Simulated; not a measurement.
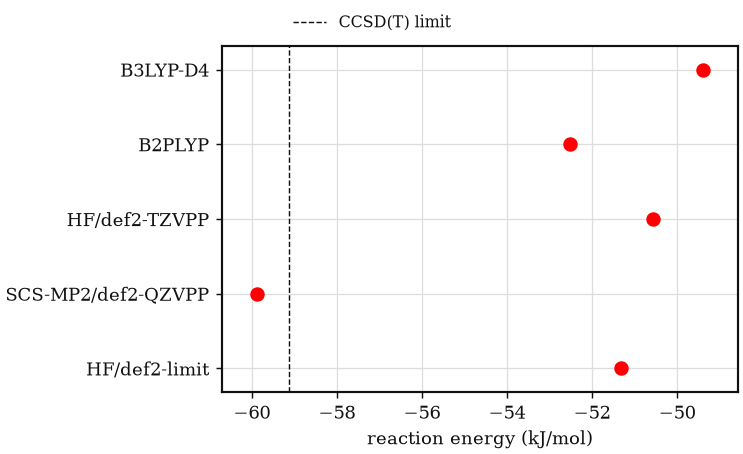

Electronic reaction energy of C₂H₃F₃O (FCOC(F)F) + H₂ ([H][H]) → C₂H₄F₂O (FCOCF) + HF (F) (SMILES in brackets) at several levels (functionals in def2-TZVPP unless a basis is named), isolated molecules at PBE0-D4 triple-zeta geometries, minima by their frequencies, no zero-point or thermal terms. The line is frozen-core CCSD(T) at the basis limit (MP2 extrapolated from triple and quadruple zeta, plus CCSD(T) less MP2 in a smaller set). B2PLYP holds a correlation term that converges slowly with the basis, so part of the distance to the limit is basis error. No dispersion term is added to B2PLYP. The distance of SCS-MP2/def2-QZVPP to the limit includes basis error. The limit lies 5.8 kJ/mol from CCSD(T)/def2-TZVPP, so the line itself is uncertain by a part of that.

Which level comes closest to the line (CCSD(T) limit), and which misses most?

Closest SCS-MP2/def2-QZVPP (−59.9 kJ/mol), against −59.1 kJ/mol; farthest B3LYP-D4 (−49.4 kJ/mol).

What range do the values span, the line included?

From −59.9 kJ/mol (SCS-MP2/def2-QZVPP) to −49.4 kJ/mol (B3LYP-D4).

Note: one conformer of each flexible molecule.
